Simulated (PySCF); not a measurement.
# C5H4F4S: runs on many settings

Which settings matter for C5H4F4S (`F[C@H]1CC=C(C(F)(F)F)S1`)?

Programs: PySCF 2.14.0, with density-fitted response routines of our own. Each step states its level of theory. These are calculated values for one molecule in the gas phase, unless marked as measured. Atoms are numbered from 0 throughout.

1 further run of the same task is left out (it didn't finish). Runs told in other sessions of the task aren't counted.

## (1) The molecule as given

14 atoms, charge 0, multiplicity 1; geometry from: GFN2-xTB.

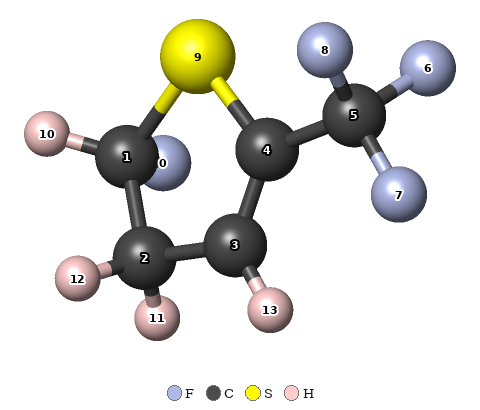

The starting geometry (fluorine light blue, carbon dark grey, sulfur yellow, hydrogen pink), atoms numbered; sticks join atoms by distance.

## (2) NMR shieldings: PBE0/pcSseg-1

Job settings and geometry (Å):

```
{"job": {"kind": "nmr", "xc": "PBE0", "basis": "pcSseg-1"}, "charge": 0, "multiplicity": 1}
F     -2.111648     1.012060    -1.435388
C     -1.516539     1.111128    -0.207685
C     -1.523438    -0.249885     0.490811
C     -0.158667    -0.842218     0.362097
C      0.779047    -0.005914    -0.074878
C      2.224941    -0.328371    -0.264886
F      2.630312    -0.168108    -1.531650
F      2.494230    -1.601552     0.064017
F      3.024865     0.437772     0.492373
S      0.233002     1.626516    -0.433274
H     -2.047771     1.901306     0.328649
H     -2.277612    -0.883728     0.019534
H     -1.780800    -0.140020     1.546879
H      0.029401    -1.869459     0.621234
```

With the program's defaults for keys left out, this is: GIAO PBE0/pcSseg-1 NMR shielding, non-relativistic, gas phase.

Launch:

```bash
> OMP_NUM_THREADS=1 python probes_run.py task.json out
```

The driver reads the jobs from task.json and runs them one after another.

Output:

```text
coarse grid: 13880 points
cycle   1  E = -989.4261571966  dE =  1.763e+00  |g| = 9.949e-01  |ddm| = 3.689e+00
cycle   2  E = -989.2412046317  dE =  1.850e-01  |g| = 1.507e+00  |ddm| = 1.372e+00
cycle   3  E = -989.5928424434  dE = -3.516e-01  |g| = 1.066e-01  |ddm| = 8.913e-01
cycle   4  E = -989.5942044910  dE = -1.362e-03  |g| = 7.777e-02  |ddm| = 1.752e-01
cycle   5  E = -989.5956710029  dE = -1.467e-03  |g| = 1.573e-02  |ddm| = 7.734e-02
cycle   6  E = -989.5957197514  dE = -4.875e-05  |g| = 4.782e-03  |ddm| = 1.719e-02
cycle   7  E = -989.5957248998  dE = -5.148e-06  |g| = 1.017e-03  |ddm| = 6.616e-03
final grid: 135696 points
cycle   8  E = -989.6832940180  dE = -4.772e-05  |g| = 9.784e-03  |ddm| = 3.305e-02
cycle   9  E = -989.6832696807  dE =  2.434e-05  |g| = 1.436e-02  |ddm| = 2.346e-02
cycle  10  E = -989.6833158347  dE = -4.615e-05  |g| = 1.035e-03  |ddm| = 1.515e-02
cycle  11  E = -989.6833160175  dE = -1.828e-07  |g| = 5.270e-04  |ddm| = 1.462e-03
cycle  12  E = -989.6833160776  dE = -6.010e-08  |g| = 1.460e-04  |ddm| = 5.125e-04
cycle  13  E = -989.6833160816  dE = -4.008e-09  |g| = 3.670e-05  |ddm| = 1.396e-04
cycle  14  E = -989.6833160819  dE = -3.110e-10  |g| = 9.501e-06  |ddm| = 5.507e-05
converged SCF energy = -989.6833160819

GIAO shielding tensors (ppm)
atom      isotropic    diamagn.    paramagn.     s11        s22        s33       span
  0 F      319.433     472.588    -153.155    209.397    349.710    399.192    189.794
  1 C       77.567     245.043    -167.477     38.690     80.298    113.712     75.023
  2 C      138.451     249.034    -110.583    114.953    139.835    160.564     45.611
  3 C       57.078     251.686    -194.608    -30.945     65.079    137.099    168.044
  4 C       46.004     267.122    -221.118    -44.602     78.777    103.836    148.439
  5 C       56.902     237.805    -180.903     52.082     55.768     62.857     10.776
  6 F      244.631     470.852    -226.221    163.380    239.356    331.156    167.775
  7 F      257.453     473.116    -215.662    174.999    244.045    353.315    178.316
  8 F      244.814     470.926    -226.112    162.898    237.789    333.756    170.859
  9 S      344.051    1054.795    -710.743    139.566    302.213    590.374    450.808
 10 H       25.080      28.417      -3.337     21.239     24.948     29.052      7.813
 11 H       28.293      28.621      -0.328     24.155     26.857     33.868      9.713
 12 H       28.440      28.786      -0.346     24.035     26.675     34.609     10.574
 13 H       25.489      31.960      -6.472     22.391     25.239     28.836      6.445
```

Wall time 21 s (1 thread of AMD EPYC 9R45, shared host); peak memory 0.89 GiB.

The references, computed at this level on geometries of the same kind, shield at (ppm): 1H TMS 31.72, 13C TMS 186.9, 19F CFCl3 170.9, 33S CS2 504. Their shielding less the atom's gives the shift. The references are single molecules in the gas phase, so shifts against H2O, NH3, PH3, H3PO4 or CFCl3 are not on the usual liquid scales and can be off by tens of ppm. Atoms listed in one row are averaged.

```csv
atoms,environment,σ (ppm),δ (ppm),δ scaled to CDCl3
C4,fully substituted alkene carbon,46.0,140.9,131.2
C5,CF3 carbon,56.9,130.0,125.0
C3,alkene CH,57.1,129.8,124.8
C1,sp3 CH bonded to F and S,77.6,109.4,100.4
C2,allylic sp3 CH2,138.5,48.5,45.4
H10,hydrogen on an sp3 CH bonded to F and S,25.08,6.64,6.36
H13,hydrogen on an alkene CH,25.49,6.23,5.98
H11,hydrogen on an allylic sp3 CH2,28.29,3.42,3.33
H12,hydrogen on an allylic sp3 CH2,28.44,3.28,3.20
"F6, F7, F8",fluorine of a CF3 group,249.0,-78.0,–
F0,fluorine on an sp3 carbon,319.4,-148.5,–
S9,sulfide sulfur,344,160,–
```

The scaled column applies a straight-line fit of computed shieldings to shifts measured in CDCl3, with any fitted terms for Cl, Br or S neighbours; 19F shifts take a fit of their own (root-mean-square error 0.16 ppm for H, 1.9 ppm for C).

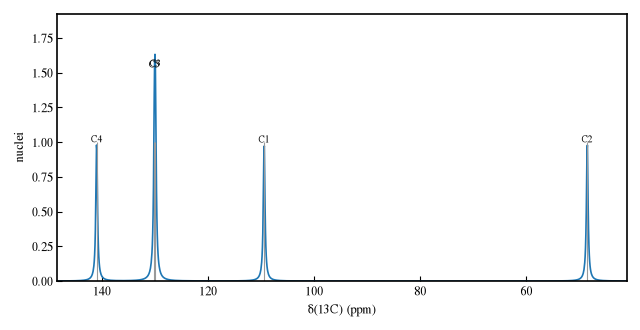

13C lines at the computed shifts, without couplings. Lines are broadened to a width of 0.37 ppm (Lorentzian).

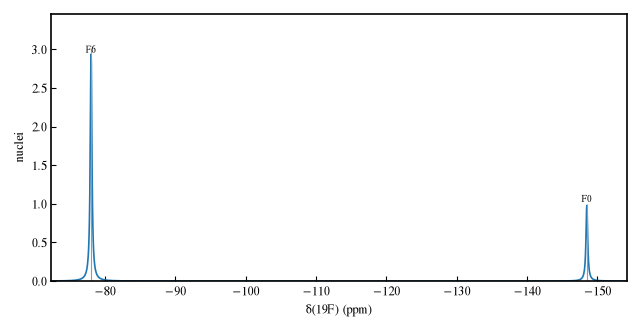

19F lines at the computed shifts, without couplings. Lines are broadened to a width of 0.28 ppm (Lorentzian).

Charges from the same density, by scheme (e):

```csv
atoms,Mulliken,IAO,Hirshfeld,ESP fit
F0,-0.30,-0.31,-0.11,-0.23
C1,0.07,0.10,0.07,0.33
C2,-0.15,-0.29,-0.07,-0.43
C3,-0.03,-0.15,-0.05,0.13
C4,-0.52,-0.18,-0.06,-0.34
C5,0.94,0.81,0.25,0.64
"F6, F7, F8",-0.26,-0.28,-0.09,-0.18
S9,0.21,0.16,0.02,-0.07
```

IAO charges:

F0 -0.31; C1 0.10; C2 -0.29; C3 -0.15; C4 -0.18; C5 0.81; F6 -0.27; F7 -0.28; F8 -0.28; S9 0.16; H10 0.16; H11 0.18; H12 0.17; H13 0.18

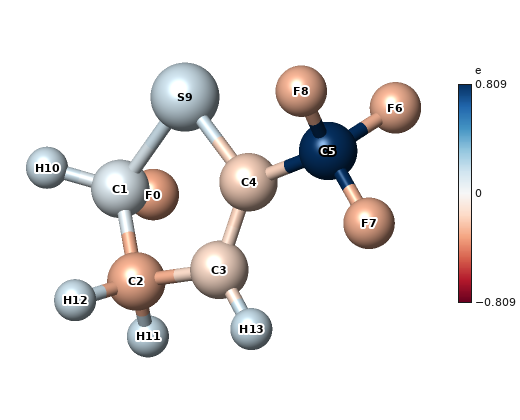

IAO charges, as colours on the atoms.

Mayer bond orders: F0–C1 0.90, C1–C2 0.99, C2–C3 1.04, C3–C4 1.75, C4–C5 0.98, C5–F6 1.01, C5–F7 1.00, C5–F8 1.00, C4–S9 1.02, S9–C1 0.99.

Ring of atoms C1, C2, C3, C4, S9: NICS(0) -5.2, NICS(1) -3.5, NICS(1)zz -2.7 ppm (means of both faces). The ring holds saturated atoms, so no π current runs round it: these values come from its σ bonds, any local π bonds and neighbouring rings, and say nothing of aromaticity.

Orbitals, density, ELF and potential are computed afterwards from the orbital file.

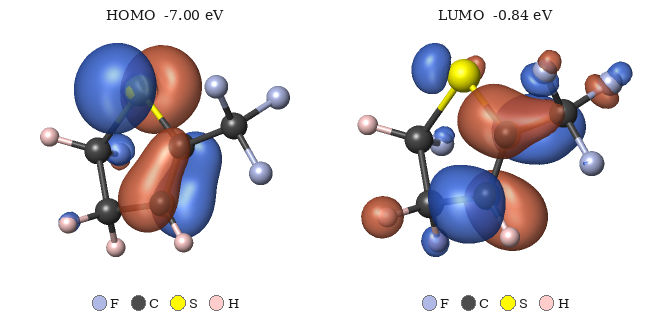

Frontier orbitals at PBE0/pcSseg-1; each surface holds 70 % of the orbital's density, blue and red mark the sign.

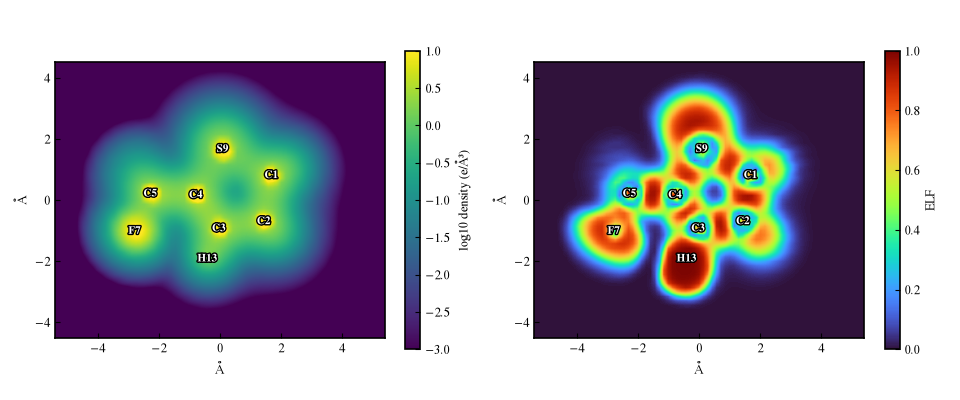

Density (left) and ELF (right) in a plane through or near 8 of the atoms.

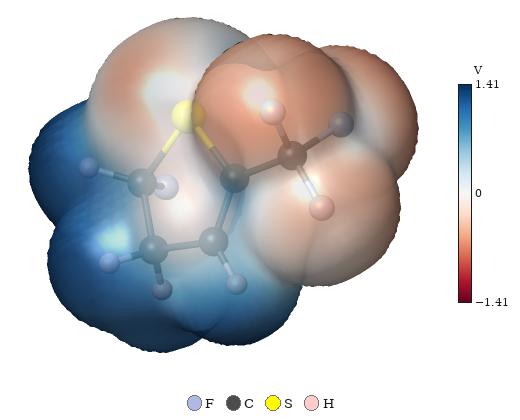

Electrostatic potential on the surface of density 0.002 e/bohr³; red is low, blue high. It runs from -0.82 V near F0 to 1.41 V near H10.

## (3) Ultraviolet spectrum: PBE0/def2-SVPD

Settings changed since step 2:

```diff
@@ -1,2 +1,2 @@
-{"job": {"kind": "nmr", "xc": "PBE0", "basis": "pcSseg-1"}, "charge": 0, "multiplicity": 1}
+{"job": {"kind": "uv", "xc": "PBE0", "basis": "def2-SVPD", "nstates": 6, "ntriplets": 2}, "charge": 0, "multiplicity": 1}
 F     -2.111648     1.012060    -1.435388
```

Level: TDDFT PBE0/def2-SVPD, vertical, gas phase, core orbitals frozen in the response.

Output:

```text
coarse grid: 13880 points
cycle   1  E = -988.9549901388  dE =  1.686e+00  |g| = 9.290e-01  |ddm| = 6.519e+00
cycle   2  E = -988.7865645221  dE =  1.684e-01  |g| = 1.397e+00  |ddm| = 2.700e+00
cycle   3  E = -989.1092153760  dE = -3.227e-01  |g| = 1.109e-01  |ddm| = 1.673e+00
cycle   4  E = -989.1110905829  dE = -1.875e-03  |g| = 6.876e-02  |ddm| = 3.897e-01
cycle   5  E = -989.1122494197  dE = -1.159e-03  |g| = 1.623e-02  |ddm| = 1.769e-01
cycle   6  E = -989.1123039818  dE = -5.456e-05  |g| = 4.704e-03  |ddm| = 4.087e-02
cycle   7  E = -989.1123090424  dE = -5.061e-06  |g| = 9.855e-04  |ddm| = 1.442e-02
final grid: 135696 points
cycle   8  E = -989.2280991204  dE = -3.692e-05  |g| = 9.902e-03  |ddm| = 1.334e-01
cycle   9  E = -989.2280727649  dE =  2.636e-05  |g| = 1.453e-02  |ddm| = 4.218e-02
cycle  10  E = -989.2281220215  dE = -4.926e-05  |g| = 1.062e-03  |ddm| = 2.929e-02
cycle  11  E = -989.2281222509  dE = -2.294e-07  |g| = 4.650e-04  |ddm| = 3.690e-03
cycle  12  E = -989.2281222975  dE = -4.663e-08  |g| = 1.280e-04  |ddm| = 1.041e-03
cycle  13  E = -989.2281223010  dE = -3.429e-09  |g| = 3.702e-05  |ddm| = 3.638e-04
cycle  14  E = -989.2281223013  dE = -3.458e-10  |g| = 1.038e-05  |ddm| = 1.113e-04
converged SCF energy = -989.2281223013

Static polarisability (au): isotropic 78.769, principal 61.580 83.141 91.585

Singlet excitations
state   eV       nm        f      main configurations
  1   5.1424    241.1   0.00277   H->L+1 0.94
  2   5.2979    234.0   0.10359   H->L 0.93
  3   6.2892    197.1   0.01530   H->L+2 0.97
  4   6.8014    182.3   0.00031   H->L+3 0.94
  5   7.0607    175.6   0.02276   H->L+4 0.95
  6   7.4410    166.6   0.00307   H->L+5 0.60, H-2->L 0.24

Triplet excitations (Tamm-Dancoff, eV): 3.5701 4.6852
```

Wall time 29 s (1 thread of AMD EPYC 9R45, shared host); peak memory 0.99 GiB.

The orbitals next to the gap, with their largest atomic shares:

```csv
orbital,eV,atoms
HOMO−3,-10.49,"F0 39 %, C1 20 %, H10 11 %"
HOMO−2,-9.81,"S9 44 %, F0 19 %, C1 13 %"
HOMO−1,-9.74,"C4 28 %, S9 27 %, C3 15 %"
HOMO,-7.02,"S9 49 %, C3 19 %, C4 16 %"
LUMO,-0.94,"C3 31 %, C4 30 %, S9 7 %"
LUMO+1,-0.21,"S9 56 %, C1 16 %, C4 9 %"
LUMO+2,0.40,"S9 21 %, C2 14 %, H12 12 %"
```

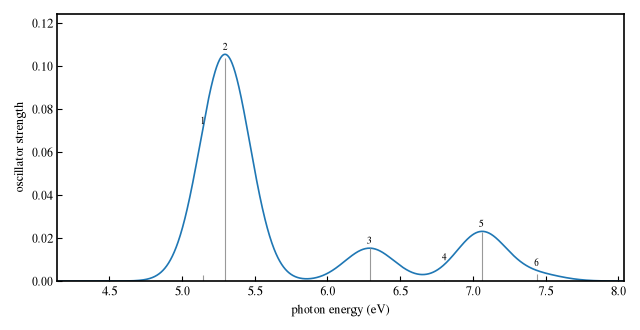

Absorption spectrum from the 6 singlet states computed; above the last one it falls off for lack of states. Lines are broadened to a width of 0.40 eV (Gaussian).

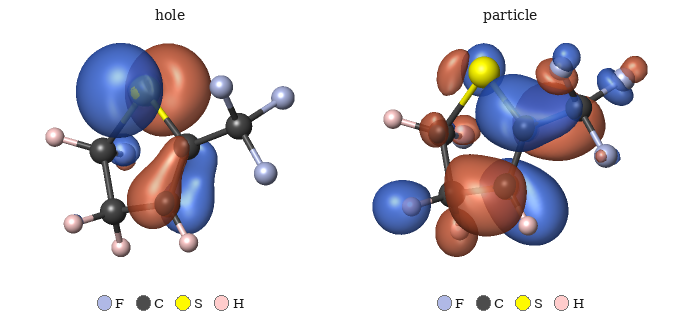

Leading natural transition orbitals of singlet state 2: the electron leaves the hole (left) for the particle orbital (right).

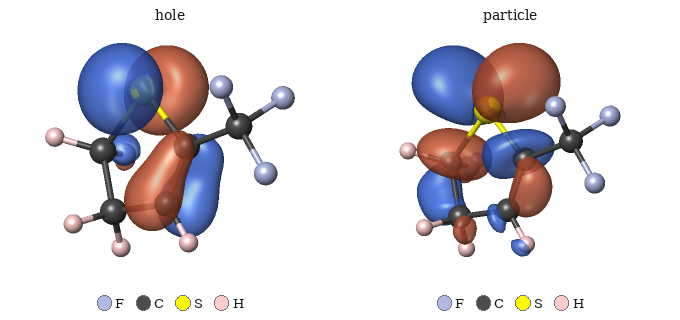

Leading natural transition orbitals of singlet state 1: the electron leaves the hole (left) for the particle orbital (right).

Ground-state properties from the same run:

```csv
property,computed
dipole moment (D),3.69
polarisability (Å³),11.67
HOMO–LUMO gap (eV),6.09
−ε(HOMO) (eV),7.02
```

## (4) Shielding tensors: PBE0/pcSseg-1

Settings changed since step 3:

```diff
@@ -1,2 +1,2 @@
-{"job": {"kind": "uv", "xc": "PBE0", "basis": "def2-SVPD", "nstates": 6, "ntriplets": 2}, "charge": 0, "multiplicity": 1}
+{"job": {"kind": "nmr", "xc": "PBE0", "basis": "pcSseg-1", "pop": true, "scf": {"guess": "random", "max_cycle": 56}}, "charge": 0, "multiplicity": 1}
 F     -2.111648     1.012060    -1.435388
```

With the program's defaults for keys left out, this is: GIAO PBE0/pcSseg-1 NMR shielding, non-relativistic, gas phase.

Output:

```text
start from random orthonormal orbitals
final grid: 135696 points
cycle   1  E = -864.5475929584  dE = -5.607e+02  |g| = 2.962e+01  |ddm| = 5.118e+02
cycle   2  E = -451.9931937495  dE =  4.126e+02  |g| = 3.214e+01  |ddm| = 1.360e+02
cycle   3  E = -884.7604826115  dE = -4.328e+02  |g| = 1.377e+01  |ddm| = 1.370e+02
cycle   4  E = -750.9039534322  dE =  1.339e+02  |g| = 1.991e+01  |ddm| = 7.178e+01
cycle   5  E = -973.5173674326  dE = -2.226e+02  |g| = 6.742e+00  |ddm| = 4.372e+01
cycle   6  E = -960.3619155920  dE =  1.316e+01  |g| = 9.015e+00  |ddm| = 2.232e+01
cycle   7  E = -988.8427305139  dE = -2.848e+01  |g| = 2.133e+00  |ddm| = 1.836e+01
cycle   8  E = -988.9954326614  dE = -1.527e-01  |g| = 1.926e+00  |ddm| = 3.337e+00
cycle   9  E = -989.6692128102  dE = -6.738e-01  |g| = 2.541e-01  |ddm| = 1.655e+00
cycle  10  E = -989.6792417527  dE = -1.003e-02  |g| = 1.350e-01  |ddm| = 3.281e-01
cycle  11  E = -989.6820597983  dE = -2.818e-03  |g| = 7.083e-02  |ddm| = 1.729e-01
cycle  12  E = -989.6831125762  dE = -1.053e-03  |g| = 2.988e-02  |ddm| = 9.607e-02
cycle  13  E = -989.6833021739  dE = -1.896e-04  |g| = 7.739e-03  |ddm| = 3.064e-02
cycle  14  E = -989.6833151473  dE = -1.297e-05  |g| = 2.200e-03  |ddm| = 9.056e-03
cycle  15  E = -989.6833160262  dE = -8.788e-07  |g| = 5.152e-04  |ddm| = 2.575e-03
cycle  16  E = -989.6833160739  dE = -4.775e-08  |g| = 1.951e-04  |ddm| = 6.085e-04
cycle  17  E = -989.6833160817  dE = -7.804e-09  |g| = 3.257e-05  |ddm| = 2.083e-04
cycle  18  E = -989.6833160819  dE = -1.646e-10  |g| = 1.545e-05  |ddm| = 3.643e-05
converged SCF energy = -989.6833160819

GIAO shielding tensors (ppm)
atom      isotropic    diamagn.    paramagn.     s11        s22        s33       span
  0 F      319.433     472.588    -153.155    209.399    349.711    399.189    189.790
  1 C       77.566     245.044    -167.477     38.690     80.297    113.713     75.023
  2 C      138.451     249.034    -110.583    114.953    139.835    160.564     45.611
  3 C       57.077     251.686    -194.609    -30.946     65.078    137.099    168.045
  4 C       46.004     267.122    -221.119    -44.603     78.776    103.837    148.440
  5 C       56.903     237.805    -180.902     52.082     55.768     62.858     10.776
  6 F      244.632     470.852    -226.220    163.382    239.357    331.156    167.774
  7 F      257.454     473.116    -215.662    175.001    244.046    353.314    178.313
  8 F      244.816     470.927    -226.111    162.900    237.789    333.757    170.857
  9 S      344.055    1054.794    -710.740    139.568    302.219    590.377    450.809
 10 H       25.080      28.417      -3.337     21.239     24.948     29.052      7.814
 11 H       28.293      28.621      -0.328     24.155     26.857     33.868      9.713
 12 H       28.440      28.786      -0.346     24.035     26.675     34.609     10.574
 13 H       25.489      31.960      -6.472     22.391     25.239     28.836      6.445
```

Wall time 20 s (1 thread of AMD EPYC 9R45, shared host); peak memory 0.9 GiB.

Despite a poor start guess, the SCF converged in 18 cycles.

In short: δ C4 140.9, C5 130.0, C3 129.8, C1 109.4, H10 6.64, H13 6.23 ppm.

(Continued in part 2 of 2.)
